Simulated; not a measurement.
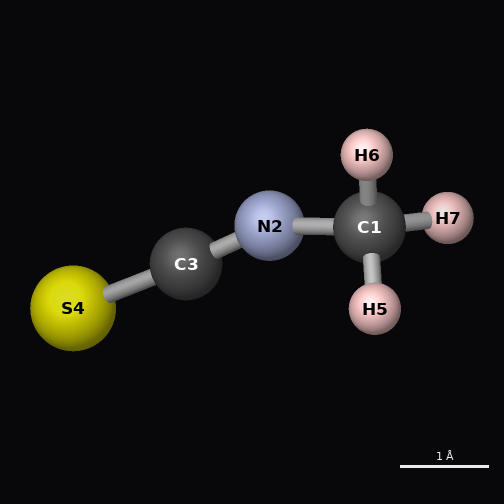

The picture comes from a calculation with the program.

Atoms carry their numbers in the input. The species has charge +1 and is a spin doublet. Geometry: the geometry of the neutral molecule.

List the bonds and their lengths.

```json
{"bond": "C1–N2", "length (Å)": "1.410"}
{"bond": "C1–H5", "length (Å)": "1.093"}
{"bond": "C1–H6", "length (Å)": "1.092"}
{"bond": "C1–H7", "length (Å)": "1.092"}
{"bond": "N2–C3", "length (Å)": "1.179"}
{"bond": "C3–S4", "length (Å)": "1.578"}
```

Cost: the PBE-D4/def2-TZVPP run behind this (7 atoms in its input) took 8.5 s of wall time on 2 threads of AMD EPYC 7R13. The host was shared, so the time is rough. The program was a development build.
